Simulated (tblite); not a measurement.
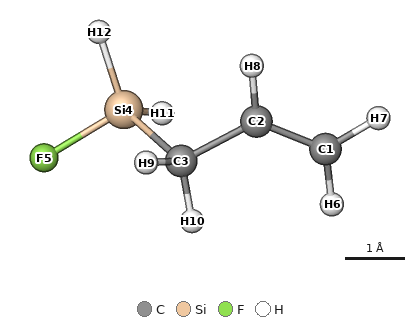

Figure 1. The starting structure (ball-and-stick view, seen at a tilt; atoms are numbered from 1 in the order of the input).

# Molecular dynamics of C3H7FSi (part 1 of 2)

C3H7FSi, SMILES C=CC[SiH2]F, computed with GFN2-xTB Langevin dynamics, gas phase (tblite 0.8.0).

It belongs to a series of runs on one base structure; here: constitutional isomer.

Output:
```
t/fs     T/K      E/eV
    0.0   261.5   -448.49307
   25.0   175.4   -448.24777
   50.0   229.5   -448.14547
   75.0   262.1   -448.19404
  100.0   332.7   -448.30482
  125.0   307.0   -448.22594
  150.0   287.3   -448.15434
  175.0   318.0   -448.12561
  200.0   284.3   -448.13505
  225.0   281.0   -448.08287
  250.0   344.3   -448.09195
  275.0   168.9   -447.88375
  300.0   347.9   -448.09148
  325.0   251.7   -447.93478
  350.0   404.7   -448.08605
  375.0   232.2   -448.01512
  400.0   328.7   -448.13514
  425.0   314.6   -448.06797
  450.0   409.5   -448.15213
  475.0   305.3   -448.03668
  500.0   287.7   -448.06760
  525.0   326.0   -448.08746
  550.0   232.2   -447.97775
  575.0   294.6   -448.03800
  600.0   304.8   -448.04066
  625.0   334.1   -448.13350
  650.0   417.3   -447.96048
  675.0   326.7   -447.92290
  700.0   260.6   -447.91703
  725.0   357.6   -448.04326
  750.0   232.4   -447.99921
  775.0   249.7   -448.10483
  800.0   368.6   -448.15400
  825.0   335.6   -448.13149
  850.0   249.0   -448.00755
  875.0   312.6   -448.10503
  900.0   181.8   -447.94169
  925.0   263.2   -448.17153
  950.0   216.8   -448.08344
  975.0   160.6   -447.94409
 1000.0   280.4   -448.29452
```

Trajectory as extended XYZ (Å, eV, eV/Å), 38 of the 41 frames kept, from step=0 to step=40:
```
12
Properties=species:S:1:pos:R:3:forces:R:3 step=0 time_fs=0.0 energy=-448.49307 temperature=261.5
C     2.0046    0.0176   -0.5559   -0.0072  -0.0026   0.0060
C     1.0679   -0.0207    0.3742    0.0049  -0.0045   0.0018
C    -0.2478   -0.7021    0.2246   -0.0019  -0.0015  -0.0046
Si   -1.6823    0.5380    0.0607    0.0033  -0.0038  -0.0012
F    -3.0322   -0.3366   -0.0729   -0.0007  -0.0001   0.0010
H     1.8768   -0.4746   -1.5064    0.0005   0.0036  -0.0028
H     2.9370    0.5348   -0.4088   -0.0002  -0.0010   0.0005
H     1.2232    0.4822    1.3201    0.0020   0.0052  -0.0004
H    -0.4279   -1.3371    1.0960   -0.0020   0.0082  -0.0028
H    -0.2282   -1.3523   -0.6524    0.0012  -0.0036  -0.0007
H    -1.6104    1.3142   -1.1673   -0.0004   0.0000   0.0018
H    -1.8795    1.3361    1.2619    0.0004   0.0001   0.0014
12
Properties=species:S:1:pos:R:3:forces:R:3 step=1 time_fs=25.0 energy=-448.24777 temperature=175.4
C     2.0105   -0.0254   -0.5366   -0.9152  -0.2236  -0.3080
C     1.0681    0.0103    0.3891   -0.4170   0.1339  -0.2164
C    -0.2785   -0.6054    0.1885    0.5030   0.8427  -1.1928
Si   -1.7487    0.5963    0.0887    0.6424   0.0846  -0.3500
F    -2.9770   -0.4131   -0.0094   -0.6711  -0.2965   0.1979
H     1.8555   -0.4362   -1.5273   -0.1618  -0.2470   0.2921
H     2.9594    0.3865   -0.4103    1.1608   0.6479   0.3379
H     1.1791    0.5616    1.3195    0.2652  -0.2875  -0.0846
H    -0.4602   -1.3347    0.9066   -0.2994  -1.1163   1.7340
H    -0.2496   -1.1948   -0.7361   -0.0697   0.2688  -0.2067
H    -1.6878    1.1382   -1.2408   -0.0544   0.3751  -0.4244
H    -2.0059    1.6333    1.0693    0.0173  -0.1821   0.2210
12
Properties=species:S:1:pos:R:3:forces:R:3 step=2 time_fs=50.0 energy=-448.14547 temperature=229.5
C     2.0091   -0.0456   -0.4829    0.9400   1.1104   0.8170
C     1.0320    0.1367    0.4156    0.9747  -0.4282  -0.5658
C    -0.3291   -0.4795    0.2442    0.6442  -0.1310   0.6185
Si   -1.7935    0.6948    0.0467   -0.8362   0.1496   0.6569
F    -3.0223   -0.3838    0.1184    0.1779   0.3305  -0.3225
H     1.8644   -0.5193   -1.4148   -0.4771  -0.6066  -0.6269
H     3.0792    0.3426   -0.4487   -1.6615  -0.2831   0.5499
H     1.2621    0.6605    1.3392   -0.2544  -0.0490  -0.1438
H    -0.6036   -1.0970    1.1281    0.2968   0.4675  -0.1057
H    -0.2365   -1.2171   -0.5312   -0.1672  -0.1670  -0.7418
H    -2.0529    1.6151   -1.0868    0.2485  -0.5043   0.3547
H    -1.9942    1.3080    1.3870    0.1143   0.1112  -0.4905
12
Properties=species:S:1:pos:R:3:forces:R:3 step=3 time_fs=75.0 energy=-448.19404 temperature=262.1
C     1.9732   -0.0173   -0.4265   -0.9490  -0.2169   0.0615
C     0.9364    0.2352    0.3721    0.8555  -0.7102  -0.8961
C    -0.3804   -0.4054    0.2738   -0.8949  -1.9472   0.8110
Si   -1.8761    0.7808    0.1127    0.7736  -1.0360  -2.0259
F    -3.1356   -0.2259    0.2110   -0.0387   0.2959   0.1388
H     1.9395   -0.6972   -1.2647   -0.3200  -0.0512   0.0936
H     2.9177    0.4381   -0.3147    0.6523   0.5190   0.2754
H     1.0528    0.9005    1.1857    0.1411   0.6261   0.6276
H    -0.5603   -1.0784    1.2106    0.3348   1.1296  -1.1095
H    -0.3922   -1.1697   -0.5533   -0.0030   0.8277   0.4903
H    -1.7787    1.1511   -1.3596   -0.3420   0.0308   0.9146
H    -1.9485    1.8624    1.0187   -0.2095   0.5324   0.6186
12
Properties=species:S:1:pos:R:3:forces:R:3 step=4 time_fs=100.0 energy=-448.30482 temperature=332.7
C     1.8763    0.0547   -0.4369   -0.5988  -0.2781   0.4391
C     0.8633    0.3082    0.3821    0.7581   0.3062  -0.1135
C    -0.4307   -0.3659    0.3385   -1.0420  -1.4750  -0.8115
Si   -1.9036    0.8119    0.0411   -0.5651   0.3722   0.7619
F    -3.2456   -0.0358    0.3465   -0.0325  -0.2923  -0.1134
H     1.8468   -0.7126   -1.1994   -0.1017   0.1574   0.1205
H     2.7993    0.5446   -0.2806    0.6787   0.3879  -0.1670
H     0.9432    1.0863    1.1407    0.1541  -0.1830  -0.1288
H    -0.5788   -0.9999    1.2479   -0.0345   0.6505  -0.4266
H    -0.4357   -1.1177   -0.5185    0.0658   0.7078   0.8095
H    -2.1619    1.3487   -1.2833    0.2673  -0.1195  -0.1550
H    -2.1607    1.8767    1.0430    0.4506  -0.2342  -0.2153
12
Properties=species:S:1:pos:R:3:forces:R:3 step=5 time_fs=125.0 energy=-448.22594 temperature=307.0
C     1.7555    0.0905   -0.4429    1.8645   1.0132  -0.8165
C     0.7822    0.3470    0.3736   -1.2951  -0.0199   0.8796
C    -0.5328   -0.3521    0.3263   -0.4137   0.1961  -0.7647
Si   -1.9819    0.8946    0.0514    0.5742   0.0740   0.7109
F    -3.3434    0.1061    0.4540    0.2885   0.2466  -0.1799
H     1.5973   -0.6282   -1.2074    0.2538  -0.4115  -0.5086
H     2.6942    0.6971   -0.4743   -0.8863  -0.8564   0.1295
H     0.8481    1.0679    1.1697    0.1682   0.2277   0.0552
H    -0.7428   -0.7771    1.2720   -0.1855  -0.2981   1.3994
H    -0.5274   -1.2387   -0.3114    0.1078   0.3428  -0.5135
H    -2.1713    1.5266   -1.2479   -0.0307  -0.2282   0.0911
H    -1.6900    1.8830    1.1406   -0.4459  -0.2863  -0.4826
12
Properties=species:S:1:pos:R:3:forces:R:3 step=6 time_fs=150.0 energy=-448.15434 temperature=287.3
C     1.7127    0.1304   -0.5196   -1.1911  -0.5799  -0.1745
C     0.6956    0.3370    0.3186    0.9102  -0.0557   0.2013
C    -0.6375   -0.3560    0.3635    0.6121   1.0670  -0.2587
Si   -2.0243    0.9140    0.1447   -0.0418  -1.6484  -0.8072
F    -3.4151    0.2261    0.5475   -0.3568  -0.1971   0.2463
H     1.5983   -0.5592   -1.3715    0.2557   0.4421   0.5622
H     2.6512    0.6287   -0.3778    0.0607   0.0572  -0.2056
H     0.9012    1.0533    1.1250   -0.3765  -0.3250  -0.1571
H    -0.6724   -1.0310    1.1822   -0.1559  -0.0656   1.3054
H    -0.7587   -1.0255   -0.4493    0.2172  -0.6154  -1.2525
H    -2.1510    0.9984   -1.2850   -0.0788   0.3110  -0.4985
H    -2.0049    2.1075    0.8356    0.1450   1.6098   1.0387
12
Properties=species:S:1:pos:R:3:forces:R:3 step=8 time_fs=200.0 energy=-448.13505 temperature=284.3
C     1.4753    0.2442   -0.5776    1.3252   1.2158   0.3387
C     0.6326    0.3475    0.4143    0.8764   0.7817   1.9066
C    -0.6724   -0.3230    0.5887   -0.3646  -1.6164   0.0966
Si   -2.1239    0.8054    0.1533   -0.8120   1.3448   0.7771
F    -3.5549    0.3853    0.8734    0.9044  -0.0625  -0.5844
H     1.2614   -0.2945   -1.4289   -0.2705  -0.9943  -1.6210
H     2.4253    0.8091   -0.5563   -0.6857  -0.5460  -0.1190
H     1.0737    0.9513    1.2612   -1.1946  -0.5835  -0.5467
H    -0.7532   -0.7388    1.6251   -0.0075   0.5210  -0.6321
H    -0.7458   -1.2416   -0.0706    0.2799   0.8592   0.4461
H    -2.3672    0.9620   -1.2951    0.0092  -0.1973   0.4559
H    -1.9352    2.1312    0.8687   -0.0601  -0.7223  -0.5178
12
Properties=species:S:1:pos:R:3:forces:R:3 step=9 time_fs=225.0 energy=-448.08287 temperature=281.0
C     1.3342    0.3307   -0.6141    0.0570  -1.7362  -3.0093
C     0.6146    0.2721    0.4549   -1.2881   0.6039   2.5522
C    -0.7166   -0.4281    0.7083    0.0986   0.9478  -0.1711
Si   -2.1513    0.8166    0.2135    1.0376  -1.7255   0.3728
F    -3.4880    0.3716    0.9553   -0.5740  -0.0988   0.7064
H     1.0380   -0.3620   -1.4574    0.5162   0.9404   0.6896
H     2.2127    0.9229   -0.7847   -0.0075  -0.0036   0.2161
H     0.9423    0.9571    1.2616   -0.4799  -0.5108  -0.1012
H    -0.8385   -0.7102    1.7555    0.2486   0.2097   0.0388
H    -0.8769   -1.3515    0.1490    0.3750   0.1718  -0.2313
H    -2.5429    0.4387   -1.0797   -0.2104  -0.0671  -1.4122
H    -1.9235    2.1679    0.4818    0.2268   1.2683   0.3491
12
Properties=species:S:1:pos:R:3:forces:R:3 step=10 time_fs=250.0 energy=-448.09195 temperature=344.3
C     1.2389    0.3405   -0.6107   -2.4158  -1.1937  -1.0437
C     0.5478    0.3588    0.5212    0.5848  -0.6429  -0.4149
C    -0.6989   -0.4055    0.7931   -0.8666   1.4558  -0.3676
Si   -2.1485    0.7038    0.2103    0.2499   0.4425  -1.0324
F    -3.4697    0.3631    1.0761    0.1785   0.0834  -0.1555
H     0.8307   -0.0793   -1.5660    0.4419   0.0670   1.1455
H     2.1765    0.7479   -0.6833    1.7027   1.0868  -0.2025
H     1.0098    0.9335    1.2902   -0.0454   0.0686   0.8460
H    -0.9562   -0.4978    1.8391    0.6553  -0.4836   0.3694
H    -0.6915   -1.3388    0.2661    0.0207  -0.4679   0.0401
H    -2.4333    0.4979   -1.2438   -0.0823   0.0367   0.7281
H    -1.7355    2.1147    0.4283   -0.4238  -0.4527   0.0874
12
Properties=species:S:1:pos:R:3:forces:R:3 step=11 time_fs=275.0 energy=-447.88375 temperature=168.9
C     1.0990    0.3996   -0.5824    1.0148   2.3193   2.6982
C     0.5630    0.3527    0.6648    0.5414   0.0512  -2.8732
C    -0.6681   -0.4061    0.9008   -1.7556   0.9664   0.2812
Si   -2.1753    0.6224    0.1909   -0.0866   1.2833   0.0770
F    -3.4623    0.3430    1.1381    0.1335  -0.1457  -0.0923
H     0.8707   -0.2533   -1.3372   -0.5803  -1.2174  -1.4637
H     1.8371    1.2179   -0.8164   -0.6166  -1.2753   0.2695
H     0.9157    1.1005    1.3264   -0.0780   0.2468   0.8555
H    -0.9666   -0.5365    1.9515    0.6202  -0.4238  -0.2624
H    -0.7769   -1.2903    0.2950    0.5654  -0.6670   0.2975
H    -2.6154    0.1529   -1.1503    0.2394   0.2615   0.5360
H    -2.0575    2.1627    0.3988    0.0025  -1.3993  -0.3233
12
Properties=species:S:1:pos:R:3:forces:R:3 step=12 time_fs=300.0 energy=-448.09148 temperature=347.9
C     1.0445    0.4444   -0.5398    0.6758   0.3105  -0.5090
C     0.4226    0.4703    0.6349    2.1141  -0.8515  -0.3928
C    -0.7008   -0.4327    0.9839   -1.0029   0.8245   0.0397
Si   -2.1822    0.5153    0.2272    0.1530  -0.4715  -0.3118
F    -3.4789    0.2733    1.1450   -0.1637   0.0728   0.0697
H     0.6342   -0.1711   -1.3275    0.0905   0.0862  -0.1007
H     1.9849    1.0001   -0.8225   -1.3650  -0.5298   0.6011
H     0.9494    0.9948    1.4260   -0.5499   0.1760   0.1216
H    -0.8408   -0.3652    2.0585    0.1018  -0.5865   0.1721
H    -0.6705   -1.4774    0.6169    0.3696   0.7600   0.3228
H    -2.4582   -0.1178   -1.0517   -0.2021   0.1273  -0.0911
H    -1.8954    1.9349    0.1595   -0.2212   0.0820   0.0784
12
Properties=species:S:1:pos:R:3:forces:R:3 step=13 time_fs=325.0 energy=-447.93478 temperature=251.7
C     0.9358    0.4803   -0.5156   -0.7728  -3.0836  -2.9485
C     0.4494    0.4209    0.6738   -0.0763   1.6951   1.8055
C    -0.7127   -0.4058    1.0160    0.0785  -0.4687  -0.1362
Si   -2.2296    0.3917    0.2200    0.0857   0.6878   0.0622
F    -3.5189    0.2746    1.1441   -0.7549  -0.5793   0.5111
H     0.6732   -0.3120   -1.3205    0.0803   1.2779   1.3561
H     1.6509    1.1066   -0.8598    2.0335   1.7558  -0.5906
H     0.7972    1.1964    1.4013   -0.4455  -0.7754  -0.4297
H    -0.7546   -0.4548    2.0953   -0.3657  -0.5626   0.1448
H    -0.5477   -1.3642    0.5093   -0.1717  -0.1808   0.6332
H    -2.6121   -0.0303   -1.1018    0.0187  -0.2926  -0.2083
H    -2.1477    1.8247    0.3282    0.2902   0.5264  -0.1997
12
Properties=species:S:1:pos:R:3:forces:R:3 step=14 time_fs=350.0 energy=-448.08605 temperature=404.7
C     0.9422    0.4744   -0.4708    1.1321   0.7530  -1.3711
C     0.4125    0.4559    0.7222   -0.4575   0.0938   0.6606
C    -0.7512   -0.4454    1.1240    0.1701   2.4792  -0.2380
Si   -2.3172    0.3449    0.1978    0.3510  -0.7318   0.9934
F    -3.6217    0.2420    1.1827    0.5232   0.0870  -0.3882
H     0.5383   -0.0464   -1.2997   -0.3125  -0.8439  -0.3678
H     1.8095    1.0760   -0.8045   -0.6575  -0.1811   0.7232
H     0.8002    1.1788    1.4180    0.0175  -0.1729   0.5666
H    -0.7820   -0.4611    2.2226   -0.2957  -0.1973  -0.4777
H    -0.4830   -1.3794    0.7047   -0.2556  -1.0807  -0.0888
H    -2.5518   -0.5862   -0.8855   -0.2311   0.0028  -0.2169
H    -2.2351    1.7475   -0.2085    0.0159  -0.2081   0.2047
12
Properties=species:S:1:pos:R:3:forces:R:3 step=15 time_fs=375.0 energy=-448.01512 temperature=232.2
C     0.9682    0.4981   -0.4343   -1.1234  -0.4926   1.6921
C     0.3988    0.4371    0.8202    1.3130   1.3254  -3.5758
C    -0.8615   -0.2973    1.1347    1.8398  -0.2568   1.9740
Si   -2.3849    0.2294    0.2454   -0.2764   0.9831  -2.0547
F    -3.6164    0.3081    1.2335   -0.6747   0.1356   0.7901
H     0.5197   -0.0986   -1.2508    0.5378   0.4567   0.5732
H     1.8706    1.0930   -0.6642   -0.8338  -0.5753   0.2908
H     0.8167    1.1497    1.5046    0.0003  -0.1582   0.6162
H    -1.0041   -0.1589    2.2363   -0.1546  -0.1794  -0.6150
H    -0.5392   -1.3325    1.0216   -0.6554  -0.3095  -0.1619
H    -2.8735   -0.7677   -0.7071    0.1304   0.0717  -0.0308
H    -2.2499    1.6282   -0.3656   -0.1030  -1.0006   0.5017
12
Properties=species:S:1:pos:R:3:forces:R:3 step=16 time_fs=400.0 energy=-448.13514 temperature=328.7
C     1.0392    0.4346   -0.3369   -1.3106  -1.2727  -0.9465
C     0.4538    0.4829    0.8460   -0.8321  -0.8962  -0.7405
C    -0.7983   -0.3136    1.2449    0.9872  -0.2440  -0.1596
Si   -2.4121    0.1632    0.2397    0.1720   0.3096   0.9526
F    -3.5946    0.4223    1.3597    0.5833  -0.2171  -0.5242
H     0.6455   -0.1378   -1.2138    0.2405   0.5096   1.0022
H     1.9627    0.8944   -0.5032    0.9481   0.6901  -0.2536
H     0.9785    1.0697    1.5499   -0.0162   0.3949   1.0343
H    -0.8875   -0.2371    2.3469   -0.3840   0.1465  -0.6240
H    -0.4891   -1.3849    1.0739   -0.6028   0.8194  -0.0291
H    -3.0082   -0.8127   -0.6733    0.1962  -0.0041   0.2033
H    -2.2641    1.4901   -0.3735    0.0185  -0.2360   0.0853
12
Properties=species:S:1:pos:R:3:forces:R:3 step=17 time_fs=425.0 energy=-448.06797 temperature=314.6
C     1.0055    0.2833   -0.2147    2.7261   0.7439  -2.1161
C     0.4043    0.3512    0.9097   -0.9617   0.5128   2.7005
C    -0.8666   -0.3710    1.2190    0.7720  -0.3323   0.1350
Si   -2.4172    0.1450    0.2906   -0.3817  -1.5362   1.0676
F    -3.5186    0.5545    1.3940   -0.0088   0.1925   0.0325
H     0.7662   -0.4264   -0.9510   -0.5530  -0.4283  -0.9188
H     1.9003    0.8952   -0.4379   -0.5298  -0.5341   0.2088
H     0.8423    0.9676    1.7188   -0.5965  -0.1358  -0.5247
H    -1.0047   -0.2526    2.2603   -0.5485   0.2647   1.2835
H    -0.7318   -1.4490    1.1232    0.1372  -0.0904  -0.4081
H    -2.9739   -1.0788   -0.2388   -0.2388  -0.2201  -0.2642
H    -2.2984    1.1654   -0.6266    0.1836   1.5633  -1.1959
12
Properties=species:S:1:pos:R:3:forces:R:3 step=18 time_fs=450.0 energy=-448.15213 temperature=409.5
C     1.0376    0.0829   -0.1453    0.1217   1.1256   0.1252
C     0.3526    0.3393    0.9592    0.7073   0.2884   0.1009
C    -0.8959   -0.4297    1.2686    0.5056  -0.0277   0.5730
Si   -2.4315    0.1232    0.3273    0.1516   0.7837  -0.5788
F    -3.3933    0.7283    1.4445   -0.6364   0.1004   0.3989
H     0.5523   -0.4870   -0.8922    0.0686  -0.8008  -0.5418
H     1.9555    0.5930   -0.4369   -0.3615  -0.1875   0.2388
H     0.7465    1.0982    1.6726   -0.5177  -0.8532  -0.3532
H    -0.9555   -0.5322    2.3535   -0.5398   0.4580   0.0501
H    -0.7897   -1.4568    0.9600    0.5414  -0.5238  -0.3656
H    -3.0834   -0.9821   -0.3782   -0.0124   0.1514   0.1614
H    -2.2028    1.3221   -0.5222   -0.0283  -0.5145   0.1911
12
Properties=species:S:1:pos:R:3:forces:R:3 step=19 time_fs=475.0 energy=-448.03668 temperature=305.3
C     1.1132    0.0095   -0.0985   -1.3328  -1.9355   0.7033
C     0.3584    0.2556    0.9773    0.2001  -0.9054  -1.3303
C    -0.7889   -0.5995    1.3383   -2.2099   1.1541   1.2203
Si   -2.4064    0.0948    0.3918    0.5058   0.8238   0.1405
F    -3.3481    0.8588    1.5197    0.5608  -0.5319  -0.7158
H     1.0116   -0.9387   -0.6949    0.0846   1.1851   0.7142
H     1.9326    0.6095   -0.2737    1.3290   1.0029  -0.7121
H     0.4778    1.1869    1.4747    0.0632   0.3721   0.5371
H    -1.0471   -0.5638    2.4560    0.5151   0.0790  -1.3552
H    -0.6918   -1.6280    1.0858    0.4437  -0.6757  -0.2945
H    -3.2960   -0.9013   -0.2569    0.3721   0.3725   0.3592
H    -1.9287    1.2313   -0.5412   -0.5317  -0.9411   0.7333
12
Properties=species:S:1:pos:R:3:forces:R:3 step=21 time_fs=525.0 energy=-448.08746 temperature=326.0
C     1.3986   -0.2967    0.2540    1.5020   0.4122  -0.9909
C     0.4244    0.1411    0.9866   -1.8028  -0.4043   2.0718
C    -0.7682   -0.7568    1.2950   -1.2099   0.4481  -2.1419
Si   -2.4533   -0.0728    0.4509    0.2902  -0.9616   1.8184
F    -3.2994    0.9827    1.3568    0.4158  -0.1750  -0.0990
H     1.2593   -1.2307   -0.2200    0.2146  -0.7754  -0.4626
H     2.3194    0.2407    0.0017   -0.5727  -0.1308   0.2338
H     0.4377    1.0572    1.5718    0.0723  -0.0322  -0.3279
H    -1.0155   -0.8924    2.3243    0.3371   0.0696   0.7231
H    -0.6775   -1.7663    0.8162    0.3257   0.7751   0.5069
H    -3.4441   -1.1282    0.2968    0.0432  -0.1430   0.0980
H    -2.2121    0.5672   -0.7547    0.3846   0.9173  -1.4298
```

Time and hardware: the tblite run behind this (12 atoms in its input) needed 8.2 s of wall time on one thread of Arm Neoverse V1, with a peak memory of 0.18 GiB. The host was shared, so the time is rough.
